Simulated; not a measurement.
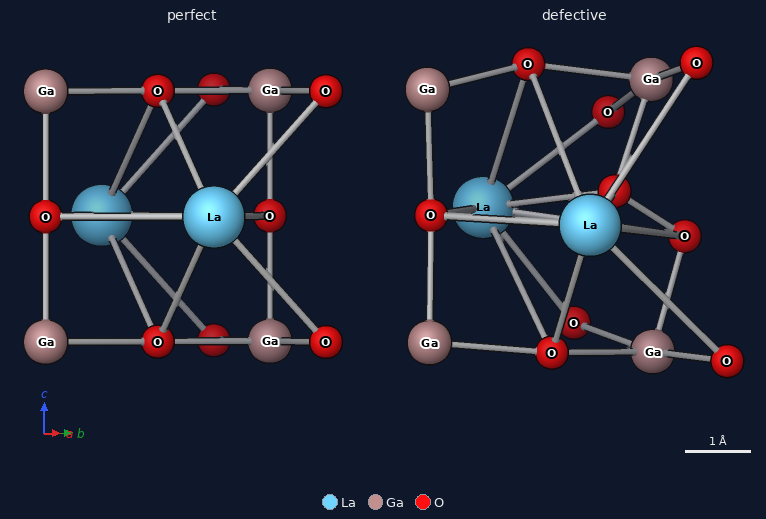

Left: perfect LaGaO₃. Right: the same region with one point defect, after relaxing the atoms in a supercell of 40 sites. A ball-and-stick model of the atoms within 3.3 Å of one point, seen from a free direction.

The calculation used DFT, PBEsol, PAW, plane waves. Settings: plane-wave cutoff 420 eV; k-point mesh 1 × 1 × 1; mesh shifted by (0.25, 0.25, 0.25); no spin polarisation. Fermi-Dirac smearing of 0.01 eV. The axes drawn are those of the host's conventional cell.

Question: What kind of defect was made?

Answer: An extra oxygen atom is put between the host's atoms (an interstitial).

The charge state of the cell is 0.

Question: What does the relaxation do around it?

Answer: The O atom starts at a place that has, in the undisturbed host, about 4 O at 1.92 to 1.94 Å, 2 La at 1.93 Å around it and ends with 1 O at 1.43 Å. Of the host's atoms, an oxygen atom moves furthest from its site, by 0.61 Å. The O atom itself moves about 1.21 Å from where it was put, the exact value depending on how a shift of the host is counted.

Limits of the set-up: the periodic images lie only 7.7 Å apart, so the values are limited by the cell's size.

The run behind this (41 atoms in its input, 3 SCF iterations) took 73 s of wall time on 7 threads of Arm Neoverse V2. Command: `dft run in.yaml --threads 7 --pin off --max-ram 13300MiB --runs-dir r --events-out ev --progress --plain`. The machine was shared, and the program was a development build.
